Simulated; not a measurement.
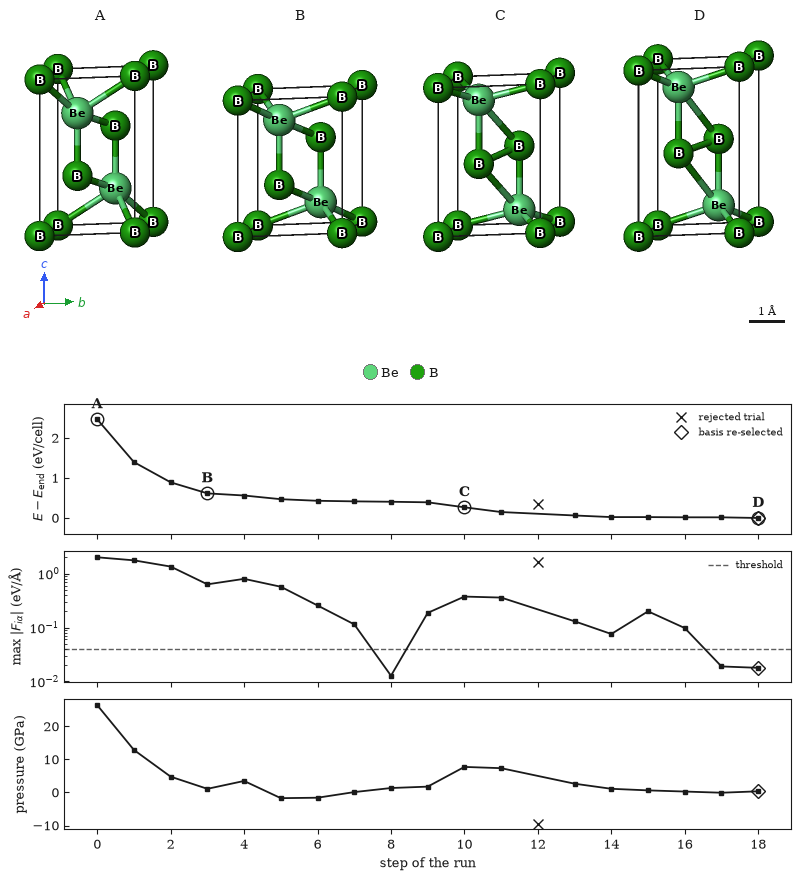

Frames of a relaxation of solid Be₂B₃ (built on the A-type sesquioxide_164 type) (coarse preliminary run), marked on the history of the run. The picture is a ball-and-stick view of the cell of the calculation, seen slightly off an axis.

Case: A-type sesquioxide type (P-3m1, No. 164).

Level of theory: DFT PBE, scalar-relativistic, plane waves, PAW.

Input
```yaml
crystal:
  lattice:
    - [2.9279645803, 0.0, 0.0]
    - [-1.4639822901, 2.5356917079, 0.0]
    - [0.0, 0.0, 4.5554372785]
  atoms:
    - { symbol: Be, position: [0.3333333333, 0.6666666667, 0.245] }
    - { symbol: Be, position: [0.6666666667, 0.3333333333, 0.755] }
    - { symbol: B, position: [0.0, 0.0, 0.0] }
    - { symbol: B, position: [0.3333333333, 0.6666666667, 0.645] }
    - { symbol: B, position: [0.6666666667, 0.3333333333, 0.355] }
basis:
  ecutwfc: 420
kpoints:
  mp_grid: { grid: [6, 6, 4] }
hamiltonian:
  xc: pbe
scf:
  occupations: { method: gaussian, width: 0.1 }
  lower_state_search: "off"
output:
  forces: true
  stress: true
  eigenvalues: true
relax:
  adjacent_minimum: "off"
  f_tol: 0.04
  max_steps: 70
  cell: { stress_tol: 0.4 }
```

Run as
```bash
dft run input.yaml --threads 1 --pin off --max-ram 2560MiB --backend cpu --events-out ev --progress --plain --runs-dir out
```

**What happens along the run?**

After 16 accepted moves (18 points after the start) the energy has fallen by 2.466 eV per cell of the calculation. Largest force component: 2 eV/Å at the start, 0.018 eV/Å at the end. The pressure goes from 26.45 to 0.36 GPa. The line search rejected the trial step at point 12 of the run. At 1 point the geometry stayed and the basis and grid were re-selected for the new cell (energy shift of 16.2 meV per cell of the calculation at most each time). The largest moves relative to the cell, 0.56 Å, are those of Be1, Be2, B4 and B5. B4 goes along −c. By element the largest moves are B 0.56 Å, Be 0.56 Å. The volume changes by +18.8 %, with a = b 2.928 → 3.097 Å (+5.8 %), c 4.555 → 4.835 Å (+6.1 %). Near-neighbour distances that change, for instance: Be1–B5 1.763 → 2.435 Å, B3–B4 2.339 → 2.898 Å, B4–B5 2.145 → 1.809 Å, Be1–B3 2.026 → 1.895 Å. Bond angles that change, for instance: Be1–B3–Be1 92.6° → 109.6°, B3–Be1–B3 92.6° → 109.6°, Be1–B3–Be2 87.4° → 70.4°. The space group stays P-3m1 (No. 164). Cost: 8.9 s on 1 thread of Intel(R) Xeon(R) 6975P-C (Granite Rapids) (shared host), peak memory 0.33 GiB. From step 0 to 3: Be atoms move most (0.26 Å), volume +4.2 %, energy −1.851 eV per cell of the calculation. From step 3 to 10: B atoms move most (0.48 Å), volume +4.4 %, energy −0.348 eV per cell of the calculation. From step 10 to 18: Be and B atoms move most (0.08 Å), volume +9.1 %, energy −0.267 eV per cell of the calculation.

```
step  E − E(0), meV/atom  largest force component, eV/Å  pressure, GPa  volume, Å³/atom                      note
   0                0.00                         2.0013          26.45            6.764                          
   1             -213.97                         1.7579          12.88            6.970                          
   2             -315.06                         1.3474           4.79            7.052                          
   3             -370.25                         0.6313           1.11            7.051                          
   4             -380.95                         0.7979           3.49            6.956                          
   5             -399.38                         0.5695          -1.72            7.132                          
   6             -407.30                         0.2562          -1.58            7.126                          
   7             -410.20                         0.1144           0.12            7.077                          
   8             -412.15                         0.0128           1.35            7.097                          
   9             -414.92                         0.1868           1.77            7.178                          
  10             -439.86                         0.3744           7.74            7.361                          
  11             -463.65                         0.3589           7.36            7.627                          
  12             -425.44                         1.6494          -9.40            8.220                  rejected
  13             -480.76                         0.1304           2.66            7.784                          
  14             -488.78                         0.0758           1.12            7.906                          
  15             -488.86                         0.1995           0.64            8.076                          
  16             -489.88                         0.0978           0.29            8.011                          
  17             -490.03                         0.0190          -0.07            8.033                          
  18             -493.27                         0.0179           0.36            8.033  same geometry, new basis
```
